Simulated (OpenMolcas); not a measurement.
## Single-point calculation of BCl (part 1 of 2)

System: BCl, SMILES [B]Cl.
Method: CASSCF/ANO-RCC-VDZ, DKH2 (OpenMolcas 26.06).

The geometry comes from this level: PBE0-D4/def2-TZVP.

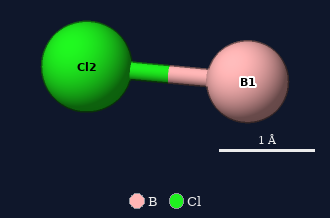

Fig. 1: The structure as given in the input (ball-and-stick view, seen at a tilt; atoms are numbered from 1 in the order of the input). Bond lengths as drawn: B–Cl 1.72 Å.

Results in brief:

```json
{"quantity": "outcome", "value": "converged"}
{"quantity": "total energy", "value": "−485.559591 hartree"}
{"quantity": "CASSCF energy", "value": "−485.559591 hartree"}
{"quantity": "basis functions", "value": "22"}
{"quantity": "hardware", "value": "1 thread of Arm Neoverse V2, 24 GiB of memory available, shared host"}
{"quantity": "wall time", "value": "3.6 s"}
{"quantity": "peak memory", "value": "0.37 GiB"}
```

Remarks:

The record of the run, not the program, notes: an active orbital is nearly full or empty.

Input:
```
&GATEWAY
  Coord = geom.xyz
  Basis = ANO-RCC-MB
  Group = NoSym

&SEWARD

&RASSCF
  FileOrb = $CurrDir/step1.ScfOrb
  Spin = 1
  Nactel = 4 0 0
  Inactive = 9
  Ras2 = 4
  OrbListing = Nothing
>>> COPY $Project.RunFile RUNFIL1
>>> COPY $Project.RasOrb INPORB

&GATEWAY
  Coord = geom.xyz
  Basis = ANO-RCC-VDZ
  Group = NoSym

&SEWARD
>>> COPY $Project.RunFile RUNFIL2

&EXPBAS

&RASSCF
  FileOrb = $Project.ExpOrb
  Spin = 1
  Nactel = 4 0 0
  Inactive = 9
  Ras2 = 4
  OrbListing = Nothing
  OrbAppear = Compact
```

File geom.xyz:
```
2

B      0.000000     0.000000    -0.069660
Cl     0.000000     0.000000     1.648190
```

Command:
```bash
export MOLCAS_MEM=1860
pymolcas step2.inp > step2.log
```

Output:
```
--- Start Module: gateway ---

                                              &GATEWAY

                       available to each process: 1.9 GB of memory, 1 thread

++    Symmetry information:
      ---------------------

                    Character Table for C1

                             E
                    a        1  x, y, xy, Rz, z, xz, Ry, yz, Rx, I
--

++    Basis set information:
      ----------------------

      Basis set label: B.ANO-RCC...2S1P.

      Electronic valence basis set:
      ------------------
      Associated Effective Charge   5.000000 au
      Associated Actual Charge      5.000000 au
      Nuclear Model: Point charge

      Shell  nPrim  nBasis  Cartesian Spherical Contaminant
         s      14       2        X
         p       9       1        X

      Basis set label: CL.ANO-RCC...3S2P.

      Electronic valence basis set:
      ------------------
      Associated Effective Charge  17.000000 au
      Associated Actual Charge     17.000000 au
      Nuclear Model: Point charge

      Shell  nPrim  nBasis  Cartesian Spherical Contaminant
         s      17       3        X
         p      12       2        X
--

++    Molecular structure info:
      -------------------------

                    ************************************************
                    **** Cartesian Coordinates / bohr, angstrom ****
                    ************************************************

     Center  Label                x              y              z                     x              y              z
        1      B1               0.000000       0.000000      -0.131638              0.000000       0.000000      -0.069660
        2      CL2              0.000000       0.000000       3.114628              0.000000       0.000000       1.648190
--

            Nuclear Potential Energy             26.18392927 au

--- Stop Module: gateway /rc=_RC_ALL_IS_WELL_ ---

--- Start Module: seward ---

                                              &SEWARD

                       available to each process: 1.9 GB of memory, 1 thread

               SEWARD will generate:
                  Multipole Moment integrals up to order  2
                  Kinetic Energy integrals
                  Nuclear Attraction integrals (point charge)
                  One-Electron Hamiltonian integrals
                  Velocity integrals
                  Relativistic Douglas-Kroll-Hess integrals:
                    - Parametrization         : EXP
                    - DKH order of Hamiltonian: 2
                    - DKH order of Properties : 0
                         - multipole moment operators
                         - electric potential operators
                         - contact operators
                  Orbital angular momentum around (  0.0000   0.0000   2.3373 )
                  Velocity quadrupole around (  0.0000   0.0000   2.3373 )
                  Atomic mean-field integrals
                  Two-Electron Repulsion integrals

                   Integrals are discarded if absolute value <: 1.00E-14
                   Integral cutoff threshold is set to       <: 1.00E-16

            Nuclear Potential Energy             26.18392927 au

      Basis set specifications :
      Symmetry species         a
      Basis functions           14

--- Stop Module: seward /rc=_RC_ALL_IS_WELL_ ---

--- Start Module: rasscf ---

                                              &RASSCF

                       available to each process: 1.9 GB of memory, 1 thread

      Header of the ONEINT file:
      --------------------------

      OrdInt status: non-squared

      Cartesian coordinates in angstrom:
      -----------------------------------------------------
      No.  Label        X            Y            Z
      -----------------------------------------------------
       1   B1         0.00000000   0.00000000  -0.06966000
       2   CL2        0.00000000   0.00000000   1.64819000
      -----------------------------------------------------
      Nuclear repulsion energy =   26.18392927

++    Wave function specifications:
      -----------------------------

      Number of closed shell electrons          18
      Number of electrons in active shells       4
      Max number of holes in RAS1 space          0
      Max nr of electrons in RAS3 space          0
      Number of inactive orbitals                9
      Number of active orbitals                  4
      Number of secondary orbitals               1
      Spin quantum number                      0.0
      State symmetry                             1
--

++    Orbital specifications:
      -----------------------

      Symmetry species                           1
                                                 a
      Frozen orbitals                            0
      Inactive orbitals                          9
      Active orbitals                            4
      RAS1 orbitals                              0
      RAS2 orbitals                              4
      RAS3 orbitals                              0
      Secondary orbitals                         1
      Deleted orbitals                           0
      Number of basis functions                 14
--

++    CI expansion specifications:
      ----------------------------

      Number of CSFs                            20
      Number of spin combinations               21
      Number of determinants                    36
      Number of root(s) required                 1
      Root chosen for geometry opt.              1
      CI root used                               1

      highest root included in the CI            1
      max. size of the explicit Hamiltonian     20
--

++    Optimization specifications:
      ----------------------------

      RASSCF algorithm: Conventional
      Maximum number of macro iterations       200
      Maximum number of SX iterations          100
      Threshold for RASSCF energy            1.000E-08
      Threshold for max MO rotation          1.000E-01
      Threshold for max BLB element          1.000E-04
      Level shift parameter                  5.000E-01
      Make Quasi-Newton update
--

      The MO-coefficients are taken from the file:
      step1.ScfOrb
      Title: SCF orbitals

      Total molecular charge    0.00

      ************************************************************************************************************************
      *                                            Wave function control section                                             *
      ************************************************************************************************************************

                                         RASSCF iterations: Energy and convergence statistics
                                         ----------------------------------------------------

          iter iter root      energy       change     param      element    value   shift minimum  type update hh:mm:ss
 Nr of preliminary CI iterations:   1
        1   1    5    1  -485.50676541    0.00E+00  -2.07E-01*   8  11 1 -2.41E-02*  0.00   0.00    SX    NO    0:00:00
        2   1    6    1  -485.51561710   -8.85E-03*  9.27E-02    8  11 1 -1.39E-02*  0.00   0.00    SX    NO    0:00:00
        3   1    5    1  -485.51776758   -2.15E-03*  5.01E-02    8  11 1 -7.55E-03*  0.00   0.00    SX    NO    0:00:00
        4   1    5    1  -485.51839847   -6.31E-04*  2.80E-02    8  11 1 -4.15E-03*  0.00   0.00    SX    NO    0:00:00
        5   1    5    1  -485.51859345   -1.95E-04*  3.36E-02    8  11 1 -2.31E-03*  0.00   2.29    LS   YES    0:00:00
        6   1    5    1  -485.51868309   -8.96E-05* -2.79E-03   11  14 1  4.97E-04*  0.00   1.08    QN   YES    0:00:00
        7   1    4    1  -485.51868416   -1.07E-06* -1.77E-04   11  14 1  1.50E-04*  0.00   1.18    QN   YES    0:00:00
        8   1    4    1  -485.51868424   -7.55E-08* -9.36E-05    8  14 1  4.72E-05   0.00   1.19    QN   YES    0:00:00
        9   1    3    1  -485.51868424   -6.39E-09   3.12E-05    7  14 1 -1.15E-05   0.00   1.15    QN   YES    0:00:00
      Convergence after  9 iterations
       10   1    3    1  -485.51868424   -3.67E-10   3.12E-05    7  14 1 -2.66E-06   0.00   1.15    QN   YES    0:00:00

      ************************************************************************************************************************
                                                      Wave function printout:
                       occupation of active orbitals, and spin coupling of open shells (u,d: Spin up or down)
      ************************************************************************************************************************

      Note: transformation to natural orbitals
      has been made, which may change the order of the CSFs.

      printout of CI-coefficients larger than  0.05 for root  1
      energy=    -485.518684
      conf/sym  1111     Coeff  Weight
             1  2200  -0.96696 0.93501
             6  2020   0.17993 0.03237
             8  2002   0.17636 0.03110

      Natural orbitals and occupation numbers for root  1
      sym 1:   1.997075   1.872663   0.065143   0.065119

      ************************************************************************************************************************
      *                                                    Final results                                                     *
      ************************************************************************************************************************

++    Final optimization conditions:
      ------------------------------

      Average CI energy                            -485.51868424
      RASSCF energy for state  1                   -485.51868424
      Super-CI energy                                -0.00000000
      RASSCF energy change                           -0.00000000
      Max change in MO coefficients              -3.645E-05
      Max non-diagonal density matrix element     3.124E-05
      Maximum BLB matrix element                 -2.656E-06
      (orbital pair   7,  14 in symmetry   1)
      Norm of electronic gradient            4.651E-06
--

      Final state energy(ies):
      ------------------------

::    RASSCF root number  1 Total energy:   -485.51868424
      Von Neumann Entropy (Root   1) =  0.41275

      Mulliken population analysis for root number:  1
      -----------------------------------------------

++    Molecular charges:
      ------------------

      Mulliken charges per centre
      ---------------------------

                B1      CL2
      Total    4.7957 17.2043

      N-E      0.2043 -0.2043

      Total electronic charge=   22.000000

      Total            charge=   -0.000000
--

      Expectation values of various properties for root number:  1
      -----------------------------------------------------------

++    Molecular properties:
      ---------------------

      Charge (e):
                      =   -0.0000
      Dipole Moment (debye):
      Origin of the operator (angstrom)=    0.0000    0.0000    1.2369
                   X= -4.9328E-13               Y=  4.0663E-13               Z= -2.5079E-01           Total=  2.5079E-01
      Quadrupole Moment (debye*angstrom):
      Origin of the operator (angstrom)=    0.0000    0.0000    1.2369
                  XX= -1.9022E+01              XY=  5.3952E-04              XZ=  7.4467E-13              YY= -1.9038E+01
                  YZ= -6.3396E-13              ZZ= -2.3246E+01
      In traceless form (debye*angstrom)
                  XX=  2.1200E+00              XY=  8.0928E-04              XZ=  1.1170E-12              YY=  2.0965E+00
                  YZ= -9.5094E-13              ZZ= -4.2165E+00
--

      LoProp population analysis for root number:  1
      -----------------------------------------------

++    LoProp analysis:
      ----------------

++    Static properties:
      ------------------

      LoProp Charges per center

                   B1       CL2
      Nuclear      5.0000  17.0000
      Electronic  -4.9825 -17.0175

      Total        0.0175  -0.0175
--

      Natural Bond Order analysis for root number:  1
```
